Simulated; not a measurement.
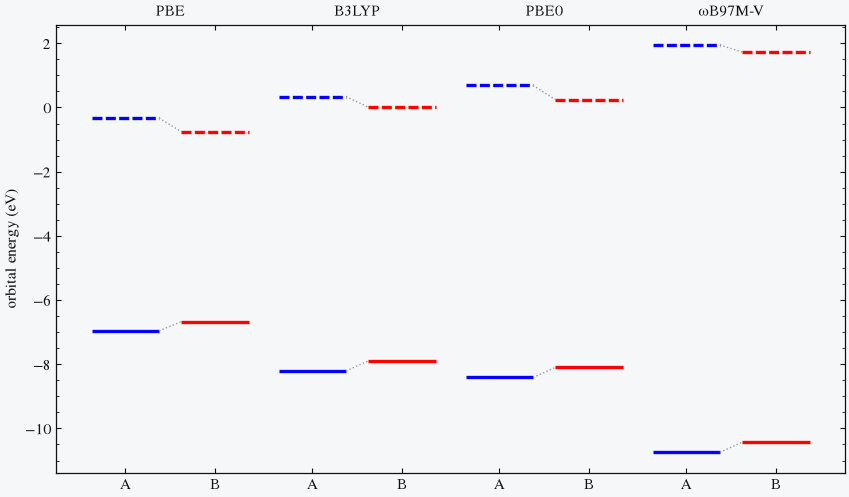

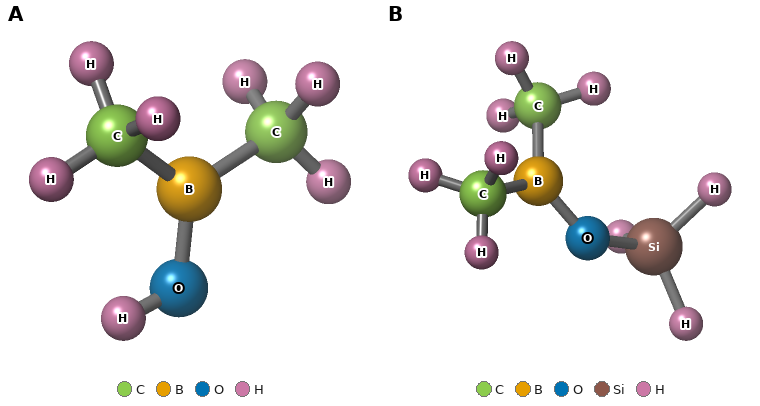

One change: A, C₂H₇BO (SMILES CB(C)O), becomes B, C₂H₉BOSi (SMILES CB(C)O[SiH3]). H on O is replaced by SiH₃. HOMO (solid) and LUMO (dashed) computed in def2-TZVPP at PBE0-D4/def2-TZVP geometries, both minima by their frequencies, gas phase. Empty levels above zero depend strongly on the basis.

### What does the change do to HOMO and LUMO?

PBE: the HOMO rises by 0.29 eV, the LUMO falls by 0.43 eV, and the separation goes from 6.63 to 5.91 eV. B3LYP: the HOMO rises by 0.32 eV, the LUMO falls by 0.33 eV, and the separation goes from 8.55 to 7.90 eV. PBE0: the HOMO rises by 0.31 eV, the LUMO falls by 0.44 eV, and the separation goes from 9.10 to 8.35 eV. ωB97M-V: the HOMO rises by 0.32 eV, the LUMO falls by 0.22 eV, and the separation goes from 12.69 to 12.15 eV.

### Do the functionals agree on the effect?

They agree on the direction for both levels; the HOMO shift lies between 0.29 and 0.32 eV and the LUMO shift between −0.44 and −0.22 eV, while the separations themselves differ by up to 6.2 eV between functionals.

Note: one conformer of each flexible molecule.
